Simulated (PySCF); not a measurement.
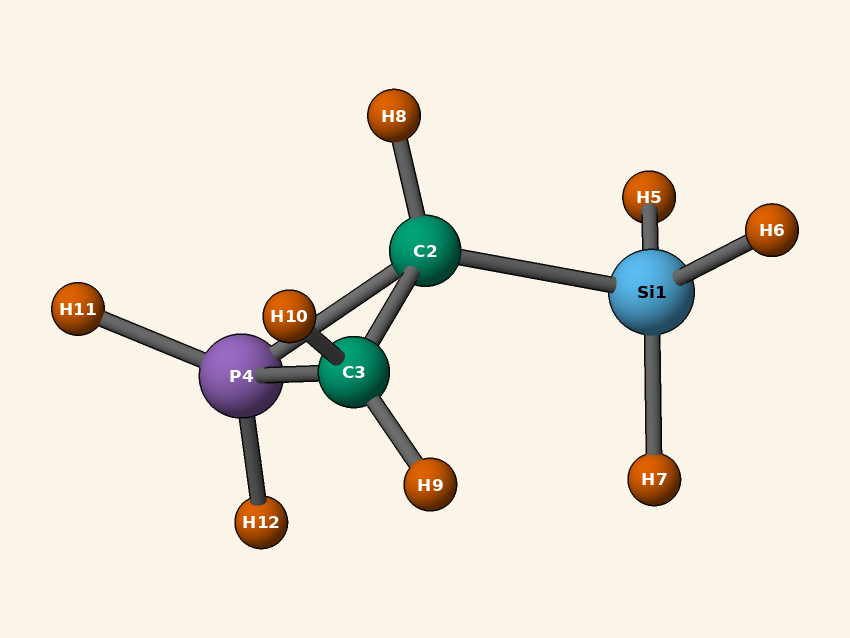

The questions are on isotropic NMR shieldings of the H atoms. State: charge +1, singlet. The computed structure is the end point of a GFN2-xTB optimisation. No frequency run is at hand to confirm it as a minimum. Level of theory: GIAO PBE0/pcSseg-1 NMR shielding, non-relativistic, gas phase (PySCF 2.14.0).

Give the isotropic NMR shieldings of the H atoms atom by atom.

```json
{"atom": "H5", "σ (ppm)": "26.88"}
{"atom": "H6", "σ (ppm)": "26.74"}
{"atom": "H7", "σ (ppm)": "27.94"}
{"atom": "H8", "σ (ppm)": "29.39"}
{"atom": "H9", "σ (ppm)": "29.36"}
{"atom": "H10", "σ (ppm)": "28.77"}
{"atom": "H11", "σ (ppm)": "27.42"}
{"atom": "H12", "σ (ppm)": "27.98"}
```

The geometry is semi-empirical. Around P, Si such bond lengths and angles can be off by a tenth of an ångström or more and by several degrees, and values that hang on the shape move with them.

Time and hardware: the PBE0/pcSseg-1 NMR shielding run behind this (12 atoms in its input) took 37 s of wall time on one thread (processor not recorded).
